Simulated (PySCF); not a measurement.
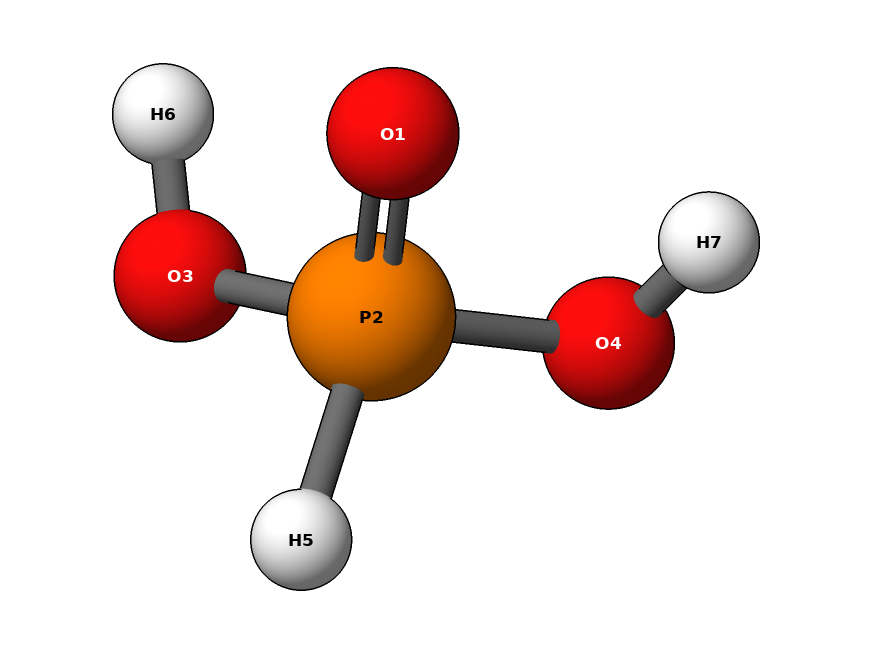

The questions are on isotropic NMR shieldings of the O atoms. Geometry: a frame of a GFN2-xTB molecular-dynamics simulation, not a minimum. Level of theory: GIAO PBE0/pcSseg-1 NMR shielding, non-relativistic, gas phase (PySCF 2.14.0).

List the isotropic NMR shieldings of the O atoms.

```json
{"atom": "O1", "σ (ppm)": "143.2"}
{"atom": "O3", "σ (ppm)": "213.5"}
{"atom": "O4", "σ (ppm)": "195.7"}
```

The PBE0/pcSseg-1 NMR shielding run behind this (7 atoms in its input) took 11 s of wall time on one thread (processor not recorded).
